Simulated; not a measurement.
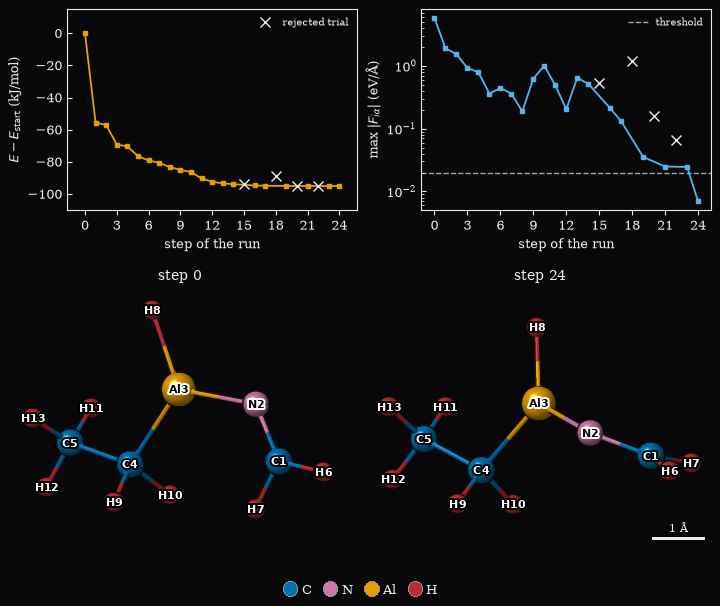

First and last geometry of a relaxation of C₃H₈AlN, with the history of the run. A ball-and-stick model, seen from a free direction.

The run prepares the start of a later molecular dynamics calculation, from a guessed geometry.

Method: RKS PBE0/STO-3G.

Input
```yaml
crystal:
  periodic: [false, false, false]
  atoms:
    - { symbol: C, position_ang: [0.2556, 1.9675, 2.0896] }
    - { symbol: "N", position_ang: [1.096, 1.0964, 1.9477] }
    - { symbol: Al, position_ang: [0.9659, -0.2396, 0.5867] }
    - { symbol: C, position_ang: [-0.4652, -0.2495, -0.6831] }
    - { symbol: C, position_ang: [-0.4218, -1.4174, -1.6876] }
    - { symbol: H, position_ang: [0.3087, 2.7704, 2.8603] }
    - { symbol: H, position_ang: [-0.6262, 2.061, 1.4197] }
    - { symbol: H, position_ang: [2.1791, -1.3344, 0.4831] }
    - { symbol: H, position_ang: [-0.5511, 0.722, -1.1859] }
    - { symbol: H, position_ang: [-1.4788, -0.3585, -0.0762] }
    - { symbol: H, position_ang: [-0.4303, -2.3824, -1.112] }
    - { symbol: H, position_ang: [-1.2716, -1.3827, -2.3463] }
    - { symbol: H, position_ang: [0.4601, -1.2875, -2.2813] }
basis:
  gaussian: { orbitals: STO-3G }
hamiltonian:
  xc: pbe0
relax:
  f_tol: 0.02
  max_steps: 40
output:
  orbitals: {}
```

Run as
```bash
dft run input.yaml --threads 1 --pin off --max-ram 2048MiB --backend cpu --events-out ev --progress --plain --runs-dir out
```

Question: Read the history and describe the run.

Answer: It converged. H7 moves most after the best rigid fit: 1.74 Å. By element the largest moves are H 1.74 Å, N 0.77 Å, C 0.29 Å, Al 0.27 Å. Near-neighbour distances that change, for instance: Al3–H8 1.637 → 1.496 Å, N2–Al3 1.912 → 1.770 Å, C4–H10 1.186 → 1.099 Å, C1–N2 1.219 → 1.275 Å. Among the angles between lasting bonds that change: C1–N2–Al3 122.4° → 138.4°, H11–C5–H13 113.2° → 107.4°, C4–Al3–H8 120.6° → 125.8°. Among other motions, groups turn about N2–Al3 by about 90°. The energy falls by 95.0 kJ/mol in 20 accepted moves (24 points after the start). The largest force component goes from 5.8 to 0.007 eV/Å. The line search rejected the trial steps at points 15, 18, 20, 22 of the run, counted from 0. The run took 56 s on 1 thread of AMD EPYC 7B13 (Zen 3), on a shared host, peak memory 0.16 GiB.

| step | E − E(0), kJ/mol | largest force component, eV/Å | note |
| --- | --- | --- | --- |
| 0 | 0.00 | 5.7985 |  |
| 1 | -55.61 | 1.8950 |  |
| 2 | -57.09 | 1.5370 |  |
| 3 | -69.28 | 0.9239 |  |
| 4 | -70.36 | 0.7904 |  |
| 5 | -76.44 | 0.3604 |  |
| 6 | -79.17 | 0.4435 |  |
| 7 | -80.56 | 0.3606 |  |
| 8 | -83.33 | 0.1883 |  |
| 9 | -85.02 | 0.6264 |  |
| 10 | -86.35 | 1.0062 |  |
| 11 | -90.32 | 0.4873 |  |
| 12 | -92.42 | 0.2042 |  |
| 13 | -93.40 | 0.6452 |  |
| 14 | -93.90 | 0.5185 |  |
| 15 | -93.55 | 0.5410 | rejected |
| 16 | -94.70 | 0.2113 |  |
| 17 | -94.88 | 0.1311 |  |
| 18 | -88.71 | 1.1986 | rejected |
| 19 | -95.00 | 0.0354 |  |
| 20 | -94.96 | 0.1569 | rejected |
| 21 | -95.04 | 0.0249 |  |
| 22 | -95.01 | 0.0652 | rejected |
| 23 | -95.04 | 0.0245 |  |
| 24 | -95.05 | 0.0070 |  |

Limits of the set-up: STO-3G is a minimal basis, so the numbers are rough.
